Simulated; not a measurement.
# CCH3 on Al(110), ontop start, 2x2 cell: work function, bands and core levels, part 4 of 5

Aim: how the adsorbate changes the work function, the valence spectrum and the core levels in CCH3 on Al(110), ontop start, 2x2 cell.

DFT, PBE, plane-wave PAW, default files, scalar-relativistic.

So far, work function, upper face (eV): step 2 (the clean face) 3.95; step 3 (relaxing the atoms) 3.72.

## (4) Layer-resolved bands, DOS and potential (continued)

The intensity has structure finer than the step of the table below, so its rows give means over 1 eV, whole bins alone (the curve runs from -16.4 to 1.43 eV). Peaks (eV: height): C K -10.7: 14.6, -6.4: 99.9; C K, E along x -6.4: 116, -2.0: 31.3; C K, E along y -6.5: 134, -2.4: 40.3; C K, E along z -14.4: 14.1, -10.7: 37.3, -5.8: 65.5; Al K-beta -2.2: 99.9.

Shapes are the site's partial DOS without matrix elements, which overweights lines from ligand s bands. The intensity by emission energy less the core level's binding energy, zero at the Fermi level; means over each step; 7 of 9 lines; values in % of the unpolarised maximum:

```csv
emission energy less the core level's binding energy (eV),C K,"C K, E along x","C K, E along y","C K, E along z",Al K-beta,"Al K-beta, E along x","Al K-beta, E along y"
-15,1.44,0.854,0.0380,3.44,1.33,1.16,1.50
-14,2.55,1.50,0.0480,6.11,1.89,1.64,2.15
-13,0.128,0.0933,0.0619,0.228,0.966,0.942,1.07
-12,0.226,0.142,0.0851,0.450,1.56,1.56,1.75
-11,7.51,3.24,0.158,19.1,6.68,6.71,7.99
-10,5.36,2.74,0.355,13.0,15.3,15.4,17.1
-9,1.92,1.53,1.11,3.11,25.1,26.1,27.6
-8,5.73,5.07,5.06,7.06,38.2,37.9,40.9
-7,37.2,37.3,52.4,22.0,44.4,47.5,50.4
-6,69.0,74.3,72.8,60.0,53.4,52.0,58.2
-5,26.2,19.9,15.2,43.5,59.4,58.4,72.0
-4,16.7,15.7,17.1,17.3,64.8,64.5,80.2
-3,22.0,22.5,31.8,11.7,84.5,80.7,87.8
-2,26.1,30.4,37.6,10.4,96.4,88.4,93.4
-1,14.9,20.3,17.6,6.88,84.7,79.9,75.2
0,5.44,7.68,4.75,3.18,43.8,40.8,35.8
```

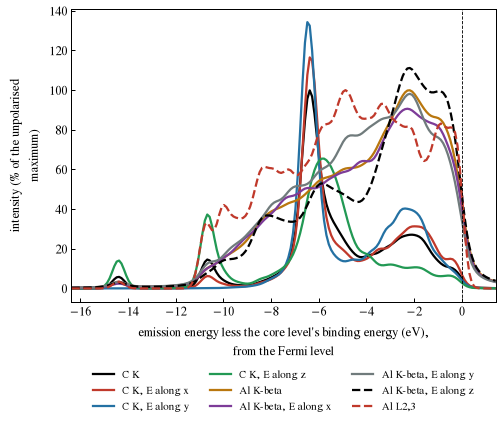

Intensity, plotted against emission energy less the core level's binding energy.

Shapes are the site's partial DOS without matrix elements, which overweights lines from ligand s bands. Emission peaks, by row:

```csv
line,energy (eV),height (%)
C K,-14.4,5.902
C K,-10.65,14.68
C K,-6.35,100
C K,-2.1,27.13
"C K, E along x",-10.65,6.31
"C K, E along x",-6.35,117.4
"C K, E along x",-2,31.34
"C K, E along y",-6.45,135.4
"C K, E along y",-2.4,40.33
"C K, E along z",-14.4,14.21
"C K, E along z",-10.65,37.52
"C K, E along z",-5.8,65.57
"C K, E along z",-3,12.09
"C K, E along z",-1.95,10.69
"C K, E along z",-0.55,6.517
Al K-beta,-2.2,100
"Al K-beta, E along x",-2.3,90.62
"Al K-beta, E along y",-2.2,98.16
"Al K-beta, E along z",-8.15,36.86
"Al K-beta, E along z",-5.85,52.99
"Al K-beta, E along z",-2.2,111.2
"Al K-beta, E along z",-0.95,99.53
"Al L2,3",-10.7,33.31
"Al L2,3",-9.95,42.07
"Al L2,3",-8.3,61.4
"Al L2,3",-7.25,60.05
"Al L2,3",-4.9,100
"Al L2,3",-3.3,93.32
"Al L2,3",-0.9,83.16
```

The broadened DOS, unweighted empty DOS by E, zero at the Fermi level; read off at these points:

```csv
E (eV),"broadened DOS, unweighted empty DOS (states/eV/cell)"
-0.93,1.2e-4
-0.62,0.0209
-0.42,0.254
-0.12,2.78
-0.03,4.45
0.17,7.74
0.38,9.54
0.68,10.5
0.97,10.9
1.18,11.0
1.48,10.7
1.68,10.2
1.98,10.0
2.27,10.9
2.48,11.1
2.77,11.5
3.08,13.0
3.27,13.6
3.58,14.2
```

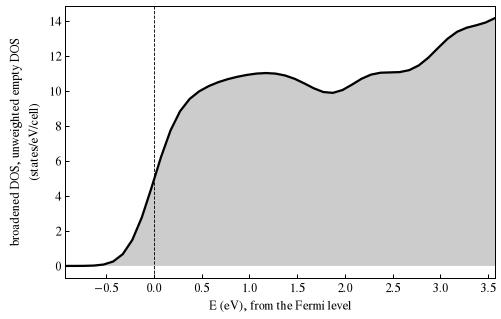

Broadened DOS, unweighted empty DOS against E.

The spectra weight each projected shell by its atomic cross section (Dirac–Hartree–Slater) and angular factor, for unpolarised light with the analyser at 60° from the beam. Broadening, on top of any smearing of the DOS itself: a Gaussian of 0.15 eV and a Lorentzian of 0.2 eV plus 0 times the binding energy (full widths), Fermi edge at 300 K. Each atom is damped by exp[−depth/(λ cos θ)], θ = 0° from the normal, λ from the universal curve. Curves are cut 10 eV under the photon energy, above any shell that the free atom's threshold puts out of reach, or at the lower edge of the window: 11.2 eV at 21.2 eV, 16.4 eV at 40.8 eV, 16.4 eV at 250 eV, 16.4 eV at 1486.7 eV and 16.4 eV at 5414.7 eV. Dipole terms alone, which is rough above 3 keV; no background, satellites or final-state effects.

Share of each shell in the spectrum's area (%), by photon energy:

```csv
shell,21.2 eV,40.8 eV,250 eV,1486.7 eV,5414.7 eV
H 1s,14.6,7.0,0.7,0.1,0.0
C 2s,2.2,12.1,17.0,9.5,5.9
C 2p,70.2,56.6,8.5,0.9,0.1
Al 3s,7.2,10.6,37.1,73.6,88.3
Al 3p,5.8,13.7,36.6,16.0,5.5
```

Regions along c: top from 13.5 to 20.1 Å, middle from 10.4 to 13.5 Å, bottom from 3.5 to 10.4 Å. The top region begins above the slab's first layer, so it holds the added atoms alone, and the space between regions isn't listed.

The largest force component on a free atom is 0.054 eV/Å, a little over the usual target of 0.03 eV/Å. The work function differs by 0.03 eV from that of the relaxation's coarser mesh, a measure of the mesh error. At the Fermi level the DOS is 9.68 states/eV a cell, and on the broadened curves Al 3p holds 60 % of the total there.

## (5) Core holes

XPS shifts tell sites apart. Each chosen atom gets a core hole in a self-consistent pass of its own.

Contents of input.yaml:

```yaml
crystal:
  lattice:
    - [8.08, 0.0, 0.0]
    - [0.0, 5.713422792, 0.0]
    - [0.0, 0.0, 24.543422792]
  atoms:
    - { symbol: H, position: [-0.0851150635, -0.2499983744, 0.6543156506] }
    - { symbol: H, position: [0.7431802543, -0.0947176353, 0.6278983718] }
    - { symbol: H, position: [0.7427773406, 0.5956118317, 0.6278867684] }
    - { symbol: C_h, position: [-0.1777091781, -0.2497518041, 0.6214062224] }
    - { symbol: C_h, position: [-0.0974112887, -0.2499218252, 0.5651068969] }
    - { symbol: Al_h, position: [0.0176611127, 0.0224329829, 0.5354310968] }
    - { symbol: Al, position: [0.4903361926, 0.0023925457, 0.5344360383] }
    - { symbol: Al, position: [0.0176240577, 0.4776664627, 0.5354418851] }
    - { symbol: Al_h, position: [0.490359549, 0.4976316802, 0.5344384605] }
    - { symbol: Al, position: [0.2554376119, 0.250029012, 0.477689876] }
    - { symbol: Al, position: [0.7498543076, 0.2500389788, 0.4791842757] }
    - { symbol: Al, position: [0.2528415972, 0.7500108571, 0.4772652223] }
    - { symbol: Al, position: [0.7591929184, 0.7500630203, 0.4943461619] }
    - { symbol: Al_h, position: [0.0, 0.0, 0.421975023] }
    - { symbol: Al, position: [0.5, 0.0, 0.421975023] }
    - { symbol: Al, position: [0.0, 0.5, 0.421975023] }
    - { symbol: Al, position: [0.5, 0.5, 0.421975023] }
    - { symbol: Al, position: [0.25, 0.25, 0.363777937] }
    - { symbol: Al, position: [0.75, 0.25, 0.363777937] }
    - { symbol: Al, position: [0.25, 0.75, 0.363777937] }
    - { symbol: Al, position: [0.75, 0.75, 0.363777937] }
    - { symbol: Al, position: [0.0, 0.0, 0.30558085] }
    - { symbol: Al, position: [0.5, 0.0, 0.30558085] }
    - { symbol: Al, position: [0.0, 0.5, 0.30558085] }
    - { symbol: Al, position: [0.5, 0.5, 0.30558085] }
kpoints:
  mp_grid: { grid: [6, 8, 1] }
scf:
  occupations: { method: fermi_dirac, width: 0.05 }
  n_extra_bands: 19
hamiltonian:
  xc: pbe
  pseudopotentials: { kind: paw }
output:
  forces: true
  write_potential: true
  volumetric_format: []
  core_levels:
    shells: { C_h: "1s", Al_h: "2p" }
    counted_from: fermi_level
    add_spin: false
efield:
  axis: 3
  dipole_correction: true
```

Command:

```bash
dft run input.yaml --threads 4 --pin off --max-ram 12288MiB --backend cpu --events-out ev --progress --plain --runs-dir out
```

Numbers of over 12 decimals in the logs are rounded to 6 here.

The log of the run:

```text
[...]
Crystal: 25 atoms, lattice volume = 1133.034 Å³
Basis set: ecut = 420 eV, 22231 PW (Γ), exchange–correlation on 120×80×360 points (8 copies of the dense FFT grid, shifted against one another)
Bands: 55, of which v1, the nominal top of the filled ones, is band 36 counted from 1 (35 counted from 0)
Symmetry: 1 space group operations
[...]
k-points: 26 of 48 (time reversal used)
[...]
SCF iter   1: F=—  HF=-11293.901160 eV  |F-HF|=—  |Δ(HF+E_count)|=         —  Δρ=1.79e-3  dr2=2.49e-1  ethr=1.77e-3  p=0.068 e·Å  D=1.08e-2 V/Å  ΔV_dip=-0.27 eV  dr2_dipole=7.74e-2  V_vac-E_F(+/−)=3.73/4.00 eV  ⟨swp⟩=8.9  Hψ=8853  notcnv=0  defer=51
[...]
SCF iter   7: F=-11293.889046 eV  HF=-11293.889046 eV  |F-HF|=1.63e-7  |Δ(HF+E_count)|=   8.51e-7  Δρ=1.74e-6  dr2=5.51e-8  ethr=1.41e-10  p=0.052 e·Å  D=8.38e-3 V/Å  ΔV_dip=-0.21 eV  dr2_dipole=3.37e-10  V_vac-E_F(+/−)=3.75/3.96 eV  ⟨swp⟩=31.8  Hψ=15753  notcnv=0
SCF 1 converged in 7 iterations: F = -11293.889046 eV  dr2 = 5.51e-8
[...]
── core hole 1/5: 1s of C_h 3 ──
── 1s of C_h 3: 283.984 eV over the cell without the hole, in 12 iterations ──
── core hole 2/5: 1s of C_h 4 ──
── 1s of C_h 4: 281.585 eV over the cell without the hole, in 9 iterations ──
── core hole 3/5: 2p of Al_h 5 ──
── 2p of Al_h 5: 72.799 eV over the cell without the hole, in 9 iterations ──
── core hole 4/5: 2p of Al_h 8 ──
── 2p of Al_h 8: 72.844 eV over the cell without the hole, in 10 iterations ──
── core hole 5/5: 2p of Al_h 13 ──
── 2p of Al_h 13: 72.928 eV over the cell without the hole, in 9 iterations ──
SCF converged after 7 iterations
Free energy (F): -11293.889046 eV
[...]
Internal energy: -11293.808551 eV  (E = F + TS)
E sigma→0 (E₀):  -11293.848799 eV
Entropy (-TS):   -0.080495 eV (-3.220 meV/atom)
Fermi energy:    -0.147793 eV
Dipole field:    D = 0.008372 V/Å  (p = 0.052422 e·Å, saw-weighted, corrected)
Work function:   Φ+ = 3.7495 eV   Φ− = 3.9550 eV
[...]
--- Forces (eV/Å), atoms counted from 1 ---
  atom   1  H        0.01687360    -0.00034382     0.01287481
  atom   2  H       -0.00144786     0.00254485     0.00345002
  atom   3  H       -0.00057095    -0.00241038     0.00380969
  atom   4  C_h     -0.00497712    -0.00063513    -0.01253479
  atom   5  C_h     -0.04295608     0.00006747    -0.00554197
  atom   6  Al_h     0.03734466    -0.01140392    -0.04756292
  atom   7  Al      -0.00153793    -0.01839585    -0.02814996
  atom   8  Al       0.03724646     0.01139055    -0.04751994
  atom   9  Al_h    -0.00179714     0.01869601    -0.02839143
  atom  10  Al       0.00157734     0.00012369     0.00565680
  atom  11  Al      -0.05414279     0.00005718    -0.03537096
  atom  12  Al       0.01509590    -0.00019321     0.00260252
  atom  13  Al      -0.04191437    -0.00029371    -0.00395070
  atom  14  Al_h    -0.14543037    -0.08951074    -0.03786260
  atom  15  Al       0.23054931    -0.09448472    -0.14503969
  atom  16  Al      -0.14544453     0.08995476    -0.03731719
  atom  17  Al       0.23060388     0.09472902    -0.14515264
  atom  18  Al      -0.00230303    -0.00003047    -0.21165099
  atom  19  Al      -0.07250593     0.00007681    -0.13771100
  atom  20  Al      -0.04555509     0.00007977    -0.16459386
  atom  21  Al       0.01727352    -0.00000213     0.01872150
  atom  22  Al      -0.00622601    -0.01390155     0.28556778
  atom  23  Al      -0.00672390     0.07613805     0.23512059
  atom  24  Al      -0.00625899     0.01390682     0.28552489
  atom  25  Al      -0.00668979    -0.07615990     0.23505500
  max |Σ_I F_I| component: 8.28e-5 eV/Å
--- Band table (eV; the first three rows and the last of 26) ---
  k-point 0: bands = [... 32 lower, -1.0779, -1.0610, -0.8751, -0.4937, -0.0385, 0.3272, 0.3449, 0.5787, ... 15 higher]
  k-point 1: bands = [... 32 lower, -0.9184, -0.8367, -0.7273, -0.5317, -0.1803, 0.0016, 0.1767, 0.5340, ... 15 higher]
  k-point 2: bands = [... 32 lower, -0.8162, -0.6128, -0.5452, -0.3776, -0.0560, 0.1148, 0.2741, 0.4730, ... 15 higher]
  k-point 25: bands = [... 32 lower, -0.7094, -0.4645, -0.2909, -0.2143, 0.0101, 0.5574, 0.9726, 1.0319, ... 15 higher]
--- Core levels from the Fermi level (as output.core_levels.counted_from types it; a hole's nearest image at 5.7 Å) ---
  the holes have no spin, as output.core_levels.add_spin types it
  atom         alike  shell      binding/eV   shift/eV difference/eV images/eV   SCF
  C_h 3            1     1s         283.984     +0.000       283.984         –    12
  C_h 4            1     1s         281.585     -2.399       281.585         –     9
  Al_h 5           1     2p          72.799     +0.000        72.799         –     9
  Al_h 8           1     2p          72.844     +0.046        72.844         –    10
  Al_h 13          1     2p          72.928     +0.130        72.928         –     9
  the dataset of C_h with a 1s hole: scattering error 0.003 eV (0.001 eV in the local channel); free atom: scalar-relativistic, large and small components
  the dataset of Al_h with a 2p hole: scattering error 0.001 eV (0.004 eV in the local channel); free atom: scalar-relativistic, large and small components
  the two lines of Al_h's 2p: 2p1/2 +0.276 eV and 2p3/2 -0.138 eV off its levels, 1 : 2 in strength
```

Run time: 3.3 min. Hardware: 4 threads of Intel Xeon 6975P-C (Granite Rapids), shared host; peak memory 2.7 GiB; 13 min of CPU time.

Each level is the free energy with the hole less that without it. The electron goes to the Fermi level, so the difference is a binding energy from E_F. The hole's nearest image is 5.7 Å away, and the holes carry no spin, so absolute levels are rough.

```csv
atom,region,shell,level (eV),shift (eV),"potential at nucleus, shift (V)",j lines (eV),doubts
C4,adsorbate,1s,283.98,+2.40,+0.42,-,-
C5,adsorbate,1s,281.59,+0.00,+0.00,-,-
Al6,layer 1,2p,72.80,-0.13,-0.44,73.08 / 72.66,-
Al9,layer 1,2p,72.84,-0.08,+0.01,73.12 / 72.71,-
Al14,layer 3,2p,72.93,+0.00,+0.00,73.20 / 72.79,-
```

Levels of p, d and f shells are means over their two j lines, weighted by degeneracy; the splitting comes from the atom's own solve. Shifts count from the last listed atom of each element. A higher potential at the nucleus binds core electrons more tightly, so that column is a rough initial-state shift.

The C 1s lines of the listed atoms alone (other atoms of the cell aren't counted), as Gaussians 0.5 eV wide, no depth weighting. The intensity by C 1s level; read off at these points:

```csv
C 1s level (eV),intensity (%)
280.500,2.2e-4
280.750,0.0446
281.000,2.26
281.250,28.8
281.500,92.2
281.576,100.0
281.750,74.0
282.000,14.9
282.250,0.750
282.500,0.00942
282.750,0
283.000,0.00219
283.250,0.257
283.500,7.49
283.750,54.6
284.000,99.7
284.250,45.6
284.500,5.25
284.750,0.151
285.000,0.00110
```

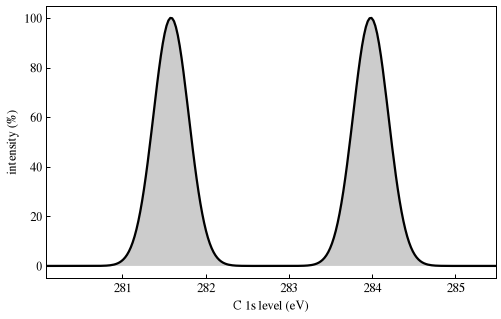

Intensity against C 1s level.

The Al 2p lines of the listed atoms alone (other atoms of the cell aren't counted), as Gaussians 0.3 eV wide, no depth weighting. The intensity by Al 2p level; read off at these points:

```csv
Al 2p level (eV),intensity (%)
72.000,0
72.250,0.269
72.500,28.9
72.718,100.0
72.750,97.7
73.000,44.6
73.250,34.9
73.500,1.53
73.750,0.00207
```

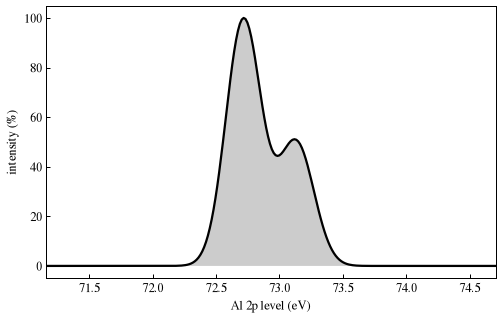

Intensity against Al 2p level.

(Continued in part 5 of 5.)

[Logs are printed without paths, hosts, clocks, repeated set-up lines and the standing remarks that a program may print on its own settings, such as how far it seeks lower states.]

[Hosts, paths, dates, database ids (printed as entryN), source tags and the programs' standing remarks are cut or masked in the printed files.]

[Maps of the electrostatic potential energy from the program leave out the sawtooth potential of an applied field or a dipole correction, so their vacuum need not be flat; work functions include it.]
